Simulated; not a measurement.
# CH3Cl2OSi radical: geometry optimisation

The task: find the minimum of CH3Cl2OSi radical nearest to the start.

Computed with an electronic-structure code. Level: UKS PBE-D4/def2-SVP.

### Step 1. Starting geometry

SMILES `C[Si]([O])(Cl)Cl`, 8 atoms, charge 0, spin multiplicity 2.

Atoms are counted from 1 here; the program's logs count them from 0.

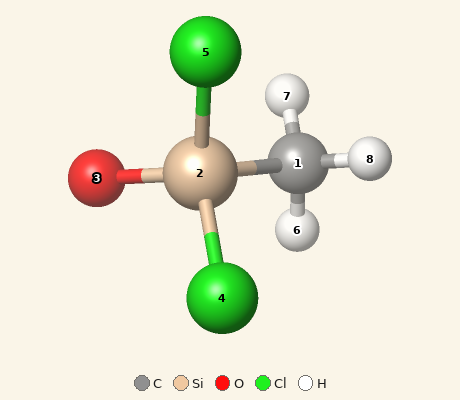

As it starts; carbon grey, silicon light orange, oxygen red, chlorine green, hydrogen white; atoms are numbered from 1 in the order of the file.

Coordinates:

```xyz
8

C    -0.76484   -0.27469    0.62722
Si    0.70446    0.15599   -0.47646
O     1.92826   -0.73739    0.20134
Cl    0.32163   -0.36842   -2.44209
Cl    1.07675    2.19218   -0.43771
H    -0.98753   -1.35658    0.57240
H    -0.56524    0.02417    1.67324
H    -1.62139    0.30764    0.22627
```

### Step 2. Relaxation

input.yaml reads:

```yaml
crystal:
  periodic: [false, false, false]
  atoms:
    - { symbol: C, position_ang: [-0.764845, -0.274692, 0.627217] }
    - { symbol: Si, position_ang: [0.704463, 0.155995, -0.476463] }
    - { symbol: O, position_ang: [1.928261, -0.737388, 0.201339] }
    - { symbol: Cl, position_ang: [0.321627, -0.368422, -2.442089] }
    - { symbol: Cl, position_ang: [1.076751, 2.192183, -0.437708] }
    - { symbol: H, position_ang: [-0.987529, -1.356582, 0.572399] }
    - { symbol: H, position_ang: [-0.56524, 0.024167, 1.673239] }
    - { symbol: H, position_ang: [-1.621388, 0.307638, 0.226267] }
magnetization:
  spin_polarized: true
  initial_magnetization: 1
basis:
  gaussian: { orbitals: def2-SVP }
hamiltonian:
  xc: pbe
  dispersion: d4
output:
  forces: true
relax:
  f_tol: 0.003
  max_steps: 120
```

The run is started by

```bash
dft run input.yaml --threads 1 --pin off --max-ram 2560MiB --backend cpu --events-out ev --progress --plain --runs-dir out
```

What it wrote (excerpt; [...] marks lines left out):

```text
Warning: RAYON_NUM_THREADS=1 ignored (pool sized by the plan → 1); use --threads N
[...]
Functional definition: PBE
[...]
1061 factors; their error is unknown
[...]
mean field -36027.08398225 eV, -1323.9709163132 hartree, gradient 6.6e-6 eV, S^2 0.752639; 6 other end points of the search recorded, 0 dependent functions left out
[...]
reference -36027.08401230 eV, -1323.9709174174 hartree; 33, 32 occupied and 64, 65 virtual orbitals, 1061 factors
relax step   1: F+E_penalty+E_count = -36027.32369364 eV  Δ(F+E_penalty+E_count) = +0.000e0 eV  max|allowed force component| = 7.909e-3 eV/Å  Δτ_max = 0.0000 Å  (189 SCF iters, accepted)
[...]
relax step   3: F+E_penalty+E_count = -36027.32371237 eV  Δ(F+E_penalty+E_count) = -3.343e-6 eV  max|allowed force component| = 3.220e-3 eV/Å  Δτ_max = 0.0007 Å  (30 SCF iters, accepted)
[...]
relax step   4: F+E_penalty+E_count = -36027.32371563 eV  Δ(F+E_penalty+E_count) = -3.261e-6 eV  max|allowed force component| = 9.290e-4 eV/Å  Δτ_max = 0.0018 Å  (32 SCF iters, accepted)
1061 factors; their error is unknown
[...]
mean field -36027.08397452 eV, -1323.9709160290 hartree, gradient 1.4e-5 eV, S^2 0.752639; 7 other end points of the search recorded, 0 dependent functions left out
[...]
reference -36027.08400456 eV, -1323.9709171331 hartree; 33, 32 occupied and 64, 65 virtual orbitals, 1061 factors
Total energy: -36027.32374567 eV, -1323.9797274564 hartree
Atom 0 at    -0.764503    -0.274251     0.626818 Å, force     0.000261     0.000192    -0.000318 eV/Å
Atom 1 at     0.704712     0.155607    -0.476335 Å, force    -0.000834     0.000044    -0.000638 eV/Å
Atom 2 at     1.929034    -0.738146     0.200372 Å, force     0.000804    -0.000190     0.000409 eV/Å
Atom 3 at     0.319049    -0.368167    -2.441642 Å, force    -0.000306    -0.000466    -0.000929 eV/Å
Atom 4 at     1.077268     2.191552    -0.434711 Å, force     0.000541     0.000433     0.000897 eV/Å
Atom 5 at    -0.985462    -1.356663     0.573881 Å, force     0.000051     0.000373     0.000379 eV/Å
Atom 6 at    -0.566484     0.027152     1.672356 Å, force    -0.000223     0.000229     0.000256 eV/Å
Atom 7 at    -1.621514     0.305815     0.223461 Å, force    -0.000294    -0.000615    -0.000057 eV/Å
Dipole moment:    -0.455149    -0.011729     0.187065 e Å
```

It took 66 s on 1 thread of Intel Xeon at 2.70GHz, shared host; peak memory 0.23 GiB.

Along the way:

| step | energy from step 1 (eV) | largest force component (eV/Å) |
| --- | --- | --- |
| 1 | 0.0000 | 0.0079 |
| 2 | 0.0000 | 0.0044 |
| 3 | 0.0000 | 0.0032 |
| 4 | 0.0000 | 0.0009 |

Distances of close pairs at the start and the end, largest changes first:

| bond | before (Å) | after (Å) | change (Å) |
| --- | --- | --- | --- |
| C1–Si2 | 1.887 | 1.887 | -0.001 |
| Si2–O3 | 1.660 | 1.660 | +0.000 |
| Si2–Cl5 | 2.070 | 2.070 | -0.000 |
| C1–H6 | 1.106 | 1.106 | +0.000 |
| Si2–Cl4 | 2.070 | 2.070 | +0.000 |
| C1–H7 | 1.106 | 1.106 | -0.000 |
| C1–H8 | 1.111 | 1.111 | +0.000 |

### Step 3. Outcome

| quantity | value |
| --- | --- |
| energy gained | 0.0000 eV |
| root mean square move | 0.002 Å |
| dipole moment | 2.36 D |

In words: Bond lengths: C1–Si2 1.887 Å, C1–H6 1.106 Å, C1–H7 1.106 Å, C1–H8 1.111 Å, Si2–O3 1.660 Å, Si2–Cl4 2.070 Å, Si2–Cl5 2.070 Å. Angles: Si2–C1–H6 110.5°, Si2–C1–H7 110.6°, Si2–C1–H8 105.6°, H6–C1–H7 110.3°, H6–C1–H8 109.9°, H7–C1–H8 109.8°, C1–Si2–O3 102.3°, C1–Si2–Cl4 110.6°, C1–Si2–Cl5 110.6°, O3–Si2–Cl4 112.8°, O3–Si2–Cl5 112.9°, Cl4–Si2–Cl5 107.5°. No frequencies were computed here.
